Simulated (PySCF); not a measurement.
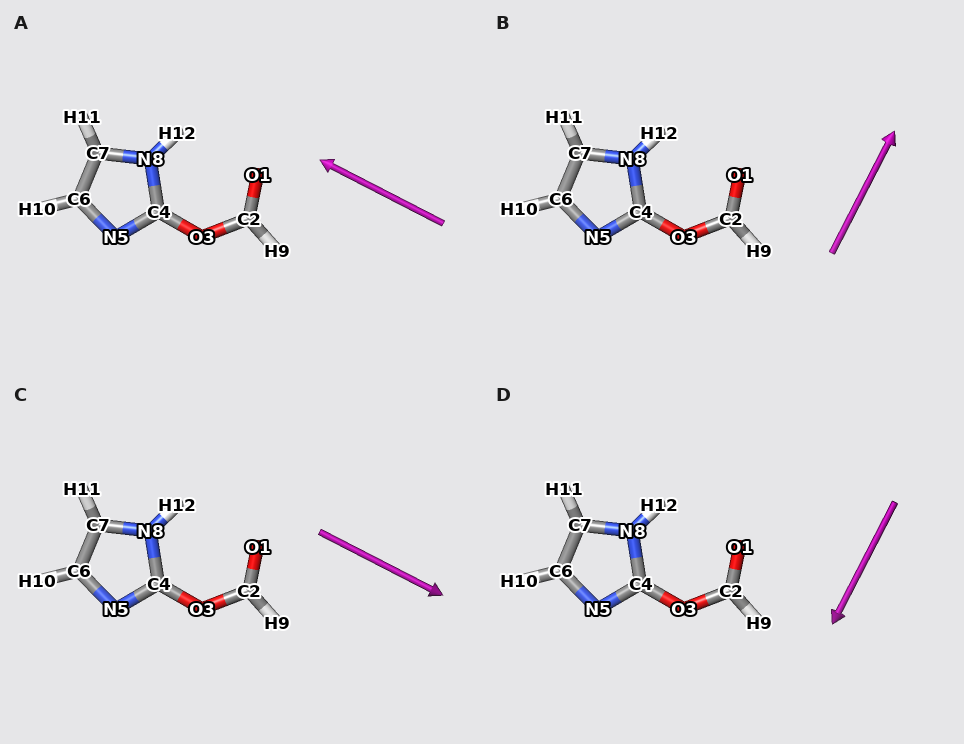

The same molecule four times, each with an arrow. Geometry: a distorted geometry made from a computed GFN2-xTB structure, not a minimum. Level of theory: PBE0/pcSseg-1, gas phase (PySCF 2.14.0).

### Which arrow points along the dipole moment, from the negative to the positive end?

B. The dipole moment is 1.83 D; it points from the side of H10 to the side of O1, H12 (the outermost atoms at the two ends).

Timing: the PBE0/pcSseg-1 NMR shielding run behind this (12 atoms in its input) took 14 s of wall time on one thread (processor not recorded).
